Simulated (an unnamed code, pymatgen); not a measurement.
# What does LaRuS3 look like in a diffractometer?

```cif
data_sample
_cell_length_a 4.60143
_cell_length_b 4.60143
_cell_length_c 4.60143
_cell_angle_alpha 90.0000
_cell_angle_beta 90.0000
_cell_angle_gamma 90.0000
_space_group_name_H-M_alt 'Pm-3m'
_space_group_IT_number 221
loop_
_space_group_symop_operation_xyz
  'x,y,z'
  '-x,-y,-z'
  '-y,x,z'
  'y,-x,-z'
  '-x,-y,z'
  'x,y,-z'
  'y,-x,z'
  '-y,x,-z'
  'x,-y,-z'
  '-x,y,z'
  '-y,-x,-z'
  'y,x,z'
  '-x,y,-z'
  'x,-y,z'
  'y,x,-z'
  '-y,-x,z'
  'z,x,y'
  '-z,-x,-y'
  'z,-y,x'
  '-z,y,-x'
  'z,-x,-y'
  '-z,x,y'
  'z,y,-x'
  '-z,-y,x'
  '-z,x,-y'
  'z,-x,y'
  '-z,-y,-x'
  'z,y,x'
  '-z,-x,y'
  'z,x,-y'
  '-z,y,x'
  'z,-y,-x'
  'y,z,x'
  '-y,-z,-x'
  'x,z,-y'
  '-x,-z,y'
  '-y,z,-x'
  'y,-z,x'
  '-x,z,y'
  'x,-z,-y'
  '-y,-z,x'
  'y,z,-x'
  '-x,-z,-y'
  'x,z,y'
  'y,-z,-x'
  '-y,z,x'
  'x,-z,y'
  '-x,z,-y'
loop_
_atom_site_label
_atom_site_type_symbol
_atom_site_fract_x
_atom_site_fract_y
_atom_site_fract_z
_atom_site_occupancy
  La1 La 0.000000 0.000000 0.000000 1
  Ru1 Ru 0.500000 0.500000 0.500000 1
  S1 S 0.500000 0.000000 0.500000 1
```

A made-up structure: cell and coordinates come from a PBEsol relaxation of a made-up starting structure.

Q: Which lines appear with neutrons of λ = 1.225 Å between 0° and 90°, and how strong are they (lines of intensity 1 or more; isotropic B of 0.87 Å² (La), 0.89 Å² (Ru) and 1.22 Å² (S))?

| 2θ (°) | d (Å) | I | hkl |
| --- | --- | --- | --- |
| 15.299 | 4.6014 | 1.7 | 100 |
| 21.701 | 3.2537 | 100.0 | 110 |
| 26.659 | 2.6566 | 26.4 | 111 |
| 30.879 | 2.3007 | 88.4 | 200 |
| 34.632 | 2.0578 | 1.2 | 210 |
| 38.059 | 1.8785 | 64.2 | 211 |
| 44.233 | 1.6269 | 83.7 | 220 |
| 49.787 | 1.4551 | 37.2 | 310 |
| 52.397 | 1.3874 | 18.8 | 311 |
| 54.917 | 1.3283 | 35.4 | 222 |
| 59.743 | 1.2298 | 51.5 | 321 |
| 64.341 | 1.1504 | 19.0 | 400 |
| 68.769 | 1.0846 | 29.3 | 411, 330 |
| 70.932 | 1.0556 | 9.7 | 331 |
| 73.067 | 1.0289 | 58.2 | 420 |
| 77.268 | 0.9810 | 15.6 | 332 |
| 81.401 | 0.9393 | 46.8 | 422 |
| 85.490 | 0.9024 | 39.1 | 431, 510 |
| 87.524 | 0.8855 | 8.2 | 511, 333 |

The strongest lines are 110 at 21.70°, 200 at 30.88° and 220 at 44.23°. These are simulated lines (pymatgen; kinematic powder neutron diffraction, constant wavelength, bound coherent scattering lengths of natural elements, Lorentz factor 1/(sin² θ cos θ), nuclear scattering alone).

Intensity goes as |F|² × multiplicity × Lorentz factor, with F = Σ b exp(−B s²) × Σ exp 2πi(hx + ky + lz) over the elements, s = sin θ/λ (b in fm):

| hkl | s (Å⁻¹) | La: b·T × phase sum | Ru: b·T × phase sum | S: b·T × phase sum | abs F | m | L | I |
| --- | --- | --- | --- | --- | --- | --- | --- | --- |
| 110 | 0.154 | 8.07 × (1.00) | 6.88 × (1.00) | 2.77 × (-1.00) | 12.2 | 12 | 28.7 | 100.0 |
| 310 | 0.344 | 7.44 × (1.00) | 6.33 × (1.00) | 2.47 × (-1.00) | 11.3 | 24 | 6.2 | 37.2 |
| 200 | 0.217 | 7.91 × (1.00) | 6.74 × (1.00) | 2.69 × (3.00) | 22.7 | 6 | 14.6 | 88.4 |

For 110, |F| is 52 % of what all atoms in phase would give; for 310 it is 53 %.

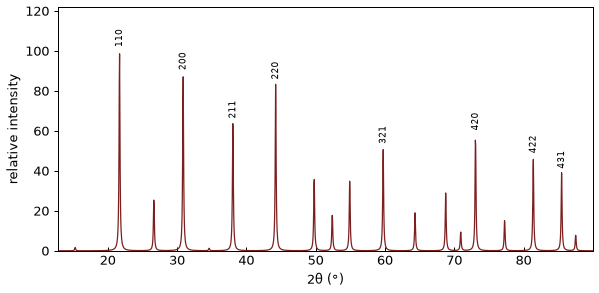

The lines, drawn with a common width; the strongest carry their indices.

Measured cost of the runs behind these results (LaRuS3), all on 4 threads of Arm Neoverse V1, shared host:

| program | run | level | atoms | k-mesh | cutoff | wall time |
| --- | --- | --- | --- | --- | --- | --- |
| pymatgen | neutron powder pattern | – | – | – | – | 1.5 s |
| unnamed code | cell relaxation | PBEsol | 5 | 6×6×6 | 420 eV | 5.5 s |

[Logs are printed without paths, hosts, clocks, repeated set-up lines and the standing remarks that a program may print on its own settings, such as how far it seeks lower states.]

[A formula made up here can match a known compound.]
